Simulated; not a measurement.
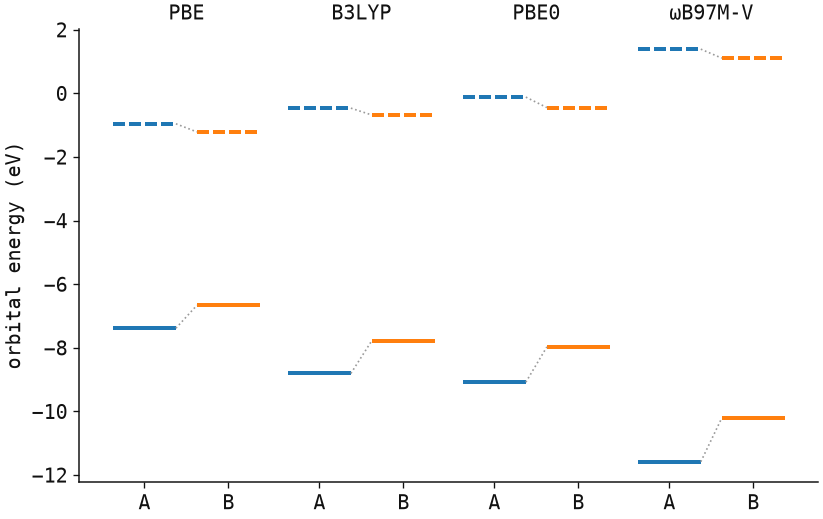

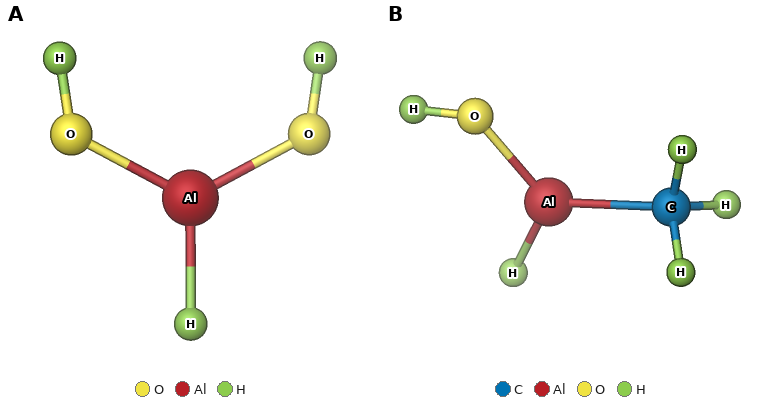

One change: A, AlH₃O₂ (SMILES [OH][AlH][OH]), becomes B, CH₅AlO (SMILES [CH3][AlH][OH]). OH on Al is replaced by CH₃. HOMO (solid) and LUMO (dashed) computed in def2-TZVPP at PBE0-D4/def2-TZVP geometries, both minima by their frequencies, gas phase. Empty levels above zero depend strongly on the basis.

### What does the change do to HOMO and LUMO?

PBE: the HOMO rises by 0.72 eV, the LUMO falls by 0.26 eV, and the separation goes from 6.43 to 5.45 eV. B3LYP: the HOMO rises by 1.03 eV, the LUMO falls by 0.22 eV, and the separation goes from 8.34 to 7.09 eV. PBE0: the HOMO rises by 1.11 eV, the LUMO falls by 0.33 eV, and the separation goes from 8.96 to 7.53 eV. ωB97M-V: the HOMO rises by 1.38 eV, the LUMO falls by 0.28 eV, and the separation goes from 12.97 to 11.31 eV.

### Do the functionals agree on the effect?

They agree on the direction for both levels; the HOMO shift lies between 0.72 and 1.38 eV and the LUMO shift between −0.33 and −0.22 eV, while the separations themselves differ by up to 6.5 eV between functionals.
